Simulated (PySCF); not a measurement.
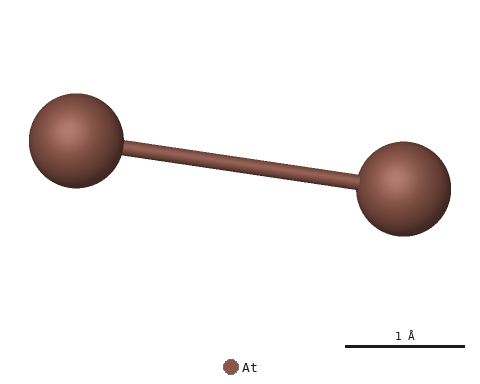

A diatomic species, drawn at its PBE0/cc-pVTZ(-PP) bond length. Charge 0, singlet. Program: PySCF 2.14.0; At cc-pVTZ-PP with ECP60; scalar-relativistic core potentials.

Give the equilibrium distance, the harmonic wavenumber and the dissociation energy to ground-configuration atoms with PBE0/cc-pVTZ(-PP).

The species is At₂.

```csv
level,r_e (Å),ω_e (cm⁻¹),D_e (eV)
PBE0/cc-pVTZ(-PP),2.838,164,1.83
```
